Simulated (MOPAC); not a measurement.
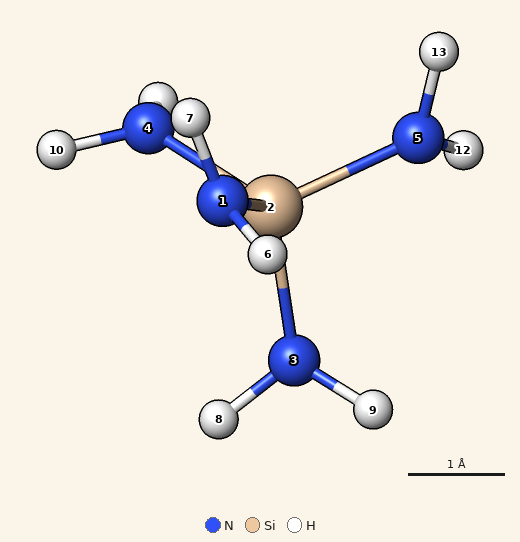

Fig. 1: The structure (ball-and-stick view, seen at a tilt; atoms are numbered from 1 in the order of the input). Bond lengths as drawn: H–N 1.01 Å and N–Si 1.72 Å.

**Run report: SiN$_{4}$H$_{8}$, energy and gradient calculation**

System: SiN$_{4}$H$_{8}$, SMILES N[Si](N)(N)N.
Method: PM3, closed shell (MOPAC 23.2.5).

The run did not end well. The geometry comes from this level: PBE0-D4/def2-TZVP.

## Input file (run.mop)
```
pm3 gradients itry=10 pl 1scf aux(precision=6) t=10m threads=1
gradient of H8N4Si

N -0.860200 1 1.428200 1 -0.394600 1
Si 0.001600 1 -0.002700 1 0.001100 1
N -0.910600 1 -1.098400 1 0.957100 1
N 0.401700 1 -0.627600 1 -1.546700 1
N 1.375300 1 0.287100 1 0.988700 1
H -1.375300 1 1.921600 1 0.315600 1
H -0.492900 1 2.060200 1 -1.087200 1
H -1.695600 1 -1.585900 1 0.558100 1
H -1.054000 1 -0.911500 1 1.936200 1
H -0.300900 1 -0.673900 1 -2.266600 1
H 1.065000 1 -1.379700 1 -1.632900 1
H 1.854200 1 -0.485500 1 1.422100 1
H 2.012100 1 1.033400 1 0.763700 1
```

Command:
```bash
mopac run.mop
```

## Log
```
MOPAC v23.2.5
PM3 CALCULATION RESULTS

 *  PM3        - The PM3 Hamiltonian to be used
 *  1SCF       - DO 1 SCF AND THEN STOP
 *  THREADS=1  - MULTI-THREADING NOT USED
 *  ITRY=      - DO A MAXIMUM OF    10 ITERATIONS FOR SCF
 *  AUX        - OUTPUT AUXILIARY INFORMATION
 *  GRADIENTS  - ALL GRADIENTS TO BE PRINTED
 *  PL         - MONITOR CONVERGENCE IN DENSITY MATRIX
pm3 gradients itry=10 pl 1scf aux(precision=6) t=10m threads=1
 gradient of H8N4Si

   ATOM   CHEMICAL          X               Y               Z
  NUMBER   SYMBOL      (ANGSTROMS)     (ANGSTROMS)     (ANGSTROMS)

     1       N         -0.86020000  *   1.42820000  *  -0.39460000  *
     2      Si          0.00160000  *  -0.00270000  *   0.00110000  *
     3       N         -0.91060000  *  -1.09840000  *   0.95710000  *
     4       N          0.40170000  *  -0.62760000  *  -1.54670000  *
     5       N          1.37530000  *   0.28710000  *   0.98870000  *
     6       H         -1.37530000  *   1.92160000  *   0.31560000  *
     7       H         -0.49290000  *   2.06020000  *  -1.08720000  *
     8       H         -1.69560000  *  -1.58590000  *   0.55810000  *
     9       H         -1.05400000  *  -0.91150000  *   1.93620000  *
    10       H         -0.30090000  *  -0.67390000  *  -2.26660000  *
    11       H          1.06500000  *  -1.37970000  *  -1.63290000  *
    12       H          1.85420000  *  -0.48550000  *   1.42210000  *
    13       H          2.01210000  *   1.03340000  *   0.76370000  *

          CARTESIAN COORDINATES

    NO.       ATOM           X           Y           Z

     1         N         -0.8602      1.4282     -0.3946
     2        Si          0.0016     -0.0027      0.0011
     3         N         -0.9106     -1.0984      0.9571
     4         N          0.4017     -0.6276     -1.5467
     5         N          1.3753      0.2871      0.9887
     6         H         -1.3753      1.9216      0.3156
     7         H         -0.4929      2.0602     -1.0872
     8         H         -1.6956     -1.5859      0.5581
     9         H         -1.0540     -0.9115      1.9362
    10         H         -0.3009     -0.6739     -2.2666
    11         H          1.0650     -1.3797     -1.6329
    12         H          1.8542     -0.4855      1.4221
    13         H          2.0121      1.0334      0.7637

           Empirical Formula: H8 N4 Si  =    13 atoms

      MOLECULAR POINT GROUP   :   S4

      RHF CALCULATION, NO. OF DOUBLY OCCUPIED LEVELS = 16

 ALL CONVERGERS ARE NOW FORCED ON
 SHIFT=10, PULAY ON, CAMP-KING ON
 AND ITERATION COUNTER RESET

 ITERATION   1 PLS= 0.100E+01 0.000E+00 ENERGY     4632.951617 DELTAE 4532.9516167
 ITERATION   2 PLS= 0.912E+00 0.000E+00 ENERGY      -19.834894 DELTAE-4652.7865105
 ITERATION   3 PLS= 0.495E-01 0.000E+00 ENERGY      -45.362174 DELTAE  -25.5272803
 ITERATION   4 PLS= 0.297E-01 0.000E+00 ENERGY      -84.173507 DELTAE  -38.8113330
 ITERATION   5 PLS= 0.297E-01 0.000E+00 ENERGY      -65.765581 DELTAE   18.4079263
 ITERATION   6 PLS= 0.297E-01 0.000E+00 ENERGY      -66.073401 DELTAE   -0.3078204
 ITERATION   7 PLS= 0.387E-04 0.000E+00 ENERGY      -66.173663 DELTAE   -0.1002619
 ITERATION   8 PLS= 0.134E-04 0.000E+00 ENERGY      -66.229285 DELTAE   -0.0556224
 ITERATION   9 PLS= 0.363E-06 0.000E+00 ENERGY      -66.230713 DELTAE   -0.0014273
 """""""""""""""UNABLE TO ACHIEVE SELF-CONSISTENCE, JOB CONTINUING

 -------------------------------------------------------------------------------
 pm3 gradients itry=10 pl 1scf aux(precision=6) t=10m threads=1
 gradient of H8N4Si

     1SCF WAS SPECIFIED, SO BFGS WAS NOT USED
     SCF FIELD WAS ACHIEVED

                              PM3 CALCULATION

          FINAL HEAT OF FORMATION =        -66.23082 KCAL/MOL =    -277.10974 KJ/MOL

          COSMO AREA              =        122.72 SQUARE ANGSTROMS
          COSMO VOLUME            =        110.43 CUBIC ANGSTROMS

          GRADIENT NORM           =        108.31865          =       30.04219 PER ATOM
          IONIZATION POTENTIAL    =          8.357291 EV
          HOMO LUMO ENERGIES (EV) =         -8.357  1.233
          NO. OF FILLED LEVELS    =         16
          MOLECULAR WEIGHT        =         92.1755         POINT GROUP:  S4

          MOLECULAR DIMENSIONS (Angstroms)

            Atom       Atom       Distance
            H    11    H     6     4.54426
            H    13    H     8     4.54423
            H    10    H     9     3.71960

          SCF CALCULATIONS        =          1

          WALL-CLOCK TIME         =      0.016 SECONDS
          COMPUTATION TIME        =      0.016 SECONDS

          LARGEST ATOMIC GRADIENTS

          Atom     Label                     Cartesian Gradients           Cartesian Coordinates       |Gradient|
                                           X          Y          Z        X          Y          Z

             5       N                 -43.231    -11.722    -27.159    1.37530    0.28710    0.98870     52.382
             4       N                 -14.409     22.164     45.183    0.40170   -0.62760   -1.54670     52.349
             3       N                  30.615     33.659    -25.803   -0.91060   -1.09840    0.95710     52.307
             1       N                  26.946    -44.105      7.743   -0.86020    1.42820   -0.39460     52.262
             9       H                   2.985      3.238      8.998   -1.05400   -0.91150    1.93620     10.018
            10       H                  -7.899      3.574     -4.987   -0.30090   -0.67390   -2.26660     10.002
            12       H                   0.252     -8.850      4.603    1.85420   -0.48550    1.42210      9.979
             7       H                   4.672      2.035     -8.564   -0.49290    2.06020   -1.08720      9.965
             8       H                  -4.549     -5.244     -6.911   -1.69560   -1.58590    0.55810      9.796
             6       H                  -6.175      0.661      7.561   -1.37530    1.92160    0.31560      9.785

       FINAL  POINT  AND  DERIVATIVES

   PARAMETER     ATOM    TYPE            VALUE        GRADIENT
      1          1  N    CARTESIAN X    -0.860200     26.945719  KCAL/ANGSTROM
      2          1  N    CARTESIAN Y     1.428200    -44.105090  KCAL/ANGSTROM
      3          1  N    CARTESIAN Z    -0.394600      7.742616  KCAL/ANGSTROM
      4          2 Si    CARTESIAN X     0.001600      0.092681  KCAL/ANGSTROM
      5          2 Si    CARTESIAN Y    -0.002700     -0.010154  KCAL/ANGSTROM
      6          2 Si    CARTESIAN Z     0.001100     -0.032715  KCAL/ANGSTROM
      7          3  N    CARTESIAN X    -0.910600     30.615367  KCAL/ANGSTROM
      8          3  N    CARTESIAN Y    -1.098400     33.659461  KCAL/ANGSTROM
      9          3  N    CARTESIAN Z     0.957100    -25.803029  KCAL/ANGSTROM
     10          4  N    CARTESIAN X     0.401700    -14.409494  KCAL/ANGSTROM
     11          4  N    CARTESIAN Y    -0.627600     22.163847  KCAL/ANGSTROM
     12          4  N    CARTESIAN Z    -1.546700     45.183195  KCAL/ANGSTROM
     13          5  N    CARTESIAN X     1.375300    -43.230691  KCAL/ANGSTROM
     14          5  N    CARTESIAN Y     0.287100    -11.721694  KCAL/ANGSTROM
     15          5  N    CARTESIAN Z     0.988700    -27.159404  KCAL/ANGSTROM
     16          6  H    CARTESIAN X    -1.375300     -6.175304  KCAL/ANGSTROM
     17          6  H    CARTESIAN Y     1.921600      0.660786  KCAL/ANGSTROM
     18          6  H    CARTESIAN Z     0.315600      7.561350  KCAL/ANGSTROM
     19          7  H    CARTESIAN X    -0.492900      4.671978  KCAL/ANGSTROM
     20          7  H    CARTESIAN Y     2.060200      2.034586  KCAL/ANGSTROM
     21          7  H    CARTESIAN Z    -1.087200     -8.563622  KCAL/ANGSTROM
     22          8  H    CARTESIAN X    -1.695600     -4.548877  KCAL/ANGSTROM
     23          8  H    CARTESIAN Y    -1.585900     -5.244077  KCAL/ANGSTROM
     24          8  H    CARTESIAN Z     0.558100     -6.910912  KCAL/ANGSTROM
     25          9  H    CARTESIAN X    -1.054000      2.984990  KCAL/ANGSTROM
     26          9  H    CARTESIAN Y    -0.911500      3.238190  KCAL/ANGSTROM
     27          9  H    CARTESIAN Z     1.936200      8.997546  KCAL/ANGSTROM
     28         10  H    CARTESIAN X    -0.300900     -7.899357  KCAL/ANGSTROM
     29         10  H    CARTESIAN Y    -0.673900      3.574390  KCAL/ANGSTROM
     30         10  H    CARTESIAN Z    -2.266600     -4.987069  KCAL/ANGSTROM
     31         11  H    CARTESIAN X     1.065000      8.423630  KCAL/ANGSTROM
     32         11  H    CARTESIAN Y    -1.379700     -4.536440  KCAL/ANGSTROM
     33         11  H    CARTESIAN Z    -1.632900      1.910307  KCAL/ANGSTROM
     34         12  H    CARTESIAN X     1.854200      0.251601  KCAL/ANGSTROM
     35         12  H    CARTESIAN Y    -0.485500     -8.849665  KCAL/ANGSTROM
     36         12  H    CARTESIAN Z     1.422100      4.603458  KCAL/ANGSTROM
     37         13  H    CARTESIAN X     2.012100      2.277758  KCAL/ANGSTROM
     38         13  H    CARTESIAN Y     1.033400      9.135861  KCAL/ANGSTROM
     39         13  H    CARTESIAN Z     0.763700     -2.541721  KCAL/ANGSTROM

   ATOM   CHEMICAL          X               Y               Z
  NUMBER   SYMBOL      (ANGSTROMS)     (ANGSTROMS)     (ANGSTROMS)

     1       N         -0.86020000  *   1.42820000  *  -0.39460000  *
     2      Si          0.00160000  *  -0.00270000  *   0.00110000  *
     3       N         -0.91060000  *  -1.09840000  *   0.95710000  *
     4       N          0.40170000  *  -0.62760000  *  -1.54670000  *
     5       N          1.37530000  *   0.28710000  *   0.98870000  *
     6       H         -1.37530000  *   1.92160000  *   0.31560000  *
     7       H         -0.49290000  *   2.06020000  *  -1.08720000  *
     8       H         -1.69560000  *  -1.58590000  *   0.55810000  *
     9       H         -1.05400000  *  -0.91150000  *   1.93620000  *
    10       H         -0.30090000  *  -0.67390000  *  -2.26660000  *
    11       H          1.06500000  *  -1.37970000  *  -1.63290000  *
    12       H          1.85420000  *  -0.48550000  *   1.42210000  *
    13       H          2.01210000  *   1.03340000  *   0.76370000  *

                             CARTESIAN COORDINATES

   1    N       -0.860200000     1.428200000    -0.394600000
   2   Si        0.001600000    -0.002700000     0.001100000
   3    N       -0.910600000    -1.098400000     0.957100000
   4    N        0.401700000    -0.627600000    -1.546700000
   5    N        1.375300000     0.287100000     0.988700000
   6    H       -1.375300000     1.921600000     0.315600000
   7    H       -0.492900000     2.060200000    -1.087200000
   8    H       -1.695600000    -1.585900000     0.558100000
   9    H       -1.054000000    -0.911500000     1.936200000
  10    H       -0.300900000    -0.673900000    -2.266600000
  11    H        1.065000000    -1.379700000    -1.632900000
  12    H        1.854200000    -0.485500000     1.422100000
  13    H        2.012100000     1.033400000     0.763700000

           Empirical Formula: H8 N4 Si  =    13 atoms

      MOLECULAR POINT GROUP   :   S4

                  EIGENVALUES
 -28.82976 -27.47796 -27.02715 -27.02700 -15.63045 -15.11700 -14.88749 -14.88733
 -14.54907 -12.60726 -12.27701 -12.27692  -8.96201  -8.96192  -8.71042  -8.35729
   1.23336   1.49812   1.59361   1.59362   4.80523   5.11126   5.11130   5.19309
   6.11409   6.21071   6.21091   6.36653

              NET ATOMIC CHARGES AND DIPOLE CONTRIBUTIONS

  ATOM NO.   TYPE          CHARGE      No. of ELECS.   s-Pop       p-Pop
    1          N          -0.256886        5.2569     1.39711     3.85977
    2         Si           0.659444        3.3406     0.99648     2.34407
    3          N          -0.256893        5.2569     1.39711     3.85978
    4          N          -0.256880        5.2569     1.39706     3.85982
    5          N          -0.256870        5.2569     1.39710     3.85977
    6          H           0.043978        0.9560     0.95602
    7          H           0.048042        0.9520     0.95196
    8          H           0.043972        0.9560     0.95603
    9          H           0.048051        0.9519     0.95195
   10          H           0.048055        0.9519     0.95195
   11          H           0.043970        0.9560     0.95603
   12          H           0.048047        0.9520     0.95195
   13          H           0.043970        0.9560     0.95603
 DIPOLE           X         Y         Z       TOTAL
 POINT-CHG.     0.000    -0.000    -0.000     0.000
 HYBRID         0.000     0.000    -0.000     0.000
 SUM            0.001     0.000    -0.000     0.001

          ATOMIC ORBITAL ELECTRON POPULATIONS

     Atom    s        px        py        pz
    1  N   1.39711   1.48134   1.16466   1.21377
    2 Si   0.99648   0.79975   0.79374   0.75059
    3  N   1.39711   1.34689   1.48816   1.02473
    4  N   1.39706   1.24780   1.45180   1.16022
    5  N   1.39710   1.19381   1.12488   1.54108
    6  H   0.95602
    7  H   0.95196
    8  H   0.95603
    9  H   0.95195
   10  H   0.95195
   11  H   0.95603
   12  H   0.95195
   13  H   0.95603

 *                    *
 * JOB ENDED NORMALLY *
 *                    *

 TOTAL JOB TIME:             0.02 SECONDS

 == MOPAC DONE ==
```

## What the run reported

| quantity | value |
| --- | --- |
| outcome | not converged |
| heat of formation | −66.23 kcal/mol |
| basis functions | 28 |
| largest force | 2.272 eV/Å |
| HOMO | −8.36 eV |
| LUMO | 1.23 eV |
| dipole moment | 0.00 D |
| hardware | 1 thread of Arm Neoverse N1, 98 GiB of memory available, shared host |
| peak memory | 0.12 GiB |

## Diagnosis

The run did not converge. Its last values are not results.
